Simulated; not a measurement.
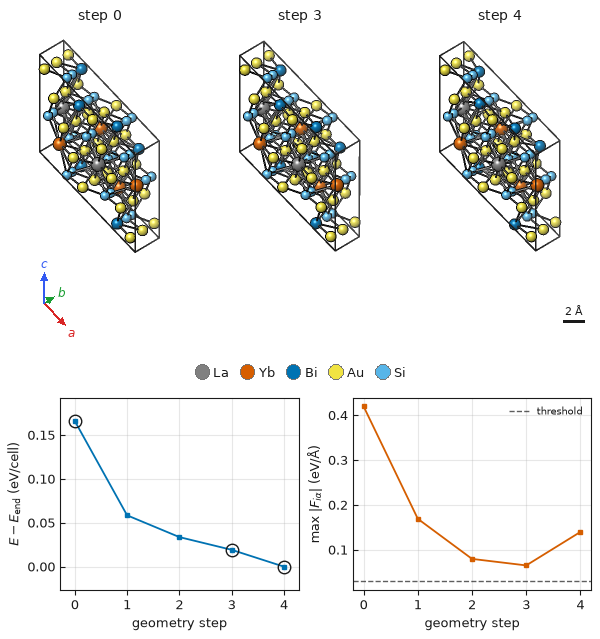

Frames of a relaxation of a crystal of LaYb2Si10Bi2Au10 (a generated structure, set up in P1), marked on the history of the run. A ball-and-stick model of the larger cell on standard axes (2 times the calculation's cell) (origin shifted), seen slightly off an axis.

The calculation used an electronic-structure code, DFT PBE, scalar-relativistic, plane waves, PAW. Set-up: plane-wave cutoff 420 eV; k-point mesh 4 × 4 × 4; occupations gaussian; smearing width 0.05 eV; collinear spin; cell and atoms relaxed; force threshold 0.03 eV/Å; at most 45 steps.

**Describe the path.**

The run was cut off at its time limit before the relaxation converged, so the last structure is only a point on the way. After 4 geometry steps the energy has fallen by 0.166 eV per cell of the calculation. The largest force component goes from 0.42 to 0.14 eV/Å. Pressure: 0.23 GPa at the start and 0.18 GPa at the end. The atom that moves furthest relative to the cell is a Bi atom (0.35 Å roughly along [−2 0 −3]). By element the largest moves are Bi 0.35 Å, Au 0.13 Å, Si 0.13 Å, Yb 0.10 Å, La 0.02 Å. Cell: a 13.841 → 13.779 Å (−0.4 %), b 10.209 → 10.288 Å (+0.8 %), c 9.787 → 9.657 Å (−1.3 %), β 135.0° → 134.3°. Volume +0.1 %. Near-neighbour distances that change, for instance: Bi–La 4.359 → 4.017 Å, Bi–La 4.404 → 4.110 Å, Bi–Yb 4.367 → 4.597 Å, Au–Bi 3.376 → 3.197 Å. The program noted that the starting moments weren't kept. From step 0 to 3: a Bi atom moves most (0.16 Å), energy −0.147 eV per cell of the calculation. From step 3 to 4: a Bi atom moves most (0.19 Å), volume +0.2 %, energy −19.2 meV per cell of the calculation.

| step | E − E(0), meV/atom | largest force component, eV/Å | pressure, GPa | volume, Å³/atom |
| --- | --- | --- | --- | --- |
| 0 | 0.00 | 0.4195 | 0.23 | 19.558 |
| 1 | -4.30 | 0.1691 | 0.01 | 19.560 |
| 2 | -5.29 | 0.0798 | -0.04 | 19.569 |
| 3 | -5.87 | 0.0653 | 0.13 | 19.540 |
| 4 | -6.64 | 0.1399 | 0.18 | 19.583 |

Limits of the set-up: 4f states are treated without a Hubbard U.

Run time: the PBE cell relaxation behind this (25 atoms in its input) was stopped at its time limit after 24 min of wall time on 8 threads of Arm Neoverse V1, with a peak memory of 6.8 GiB. Launch command: `dft run input.yaml --threads 8 --pin off --max-ram 14336MiB --backend cpu --events-out ev --progress --plain --runs-dir out`. The host was shared with other jobs. The program was a development build.
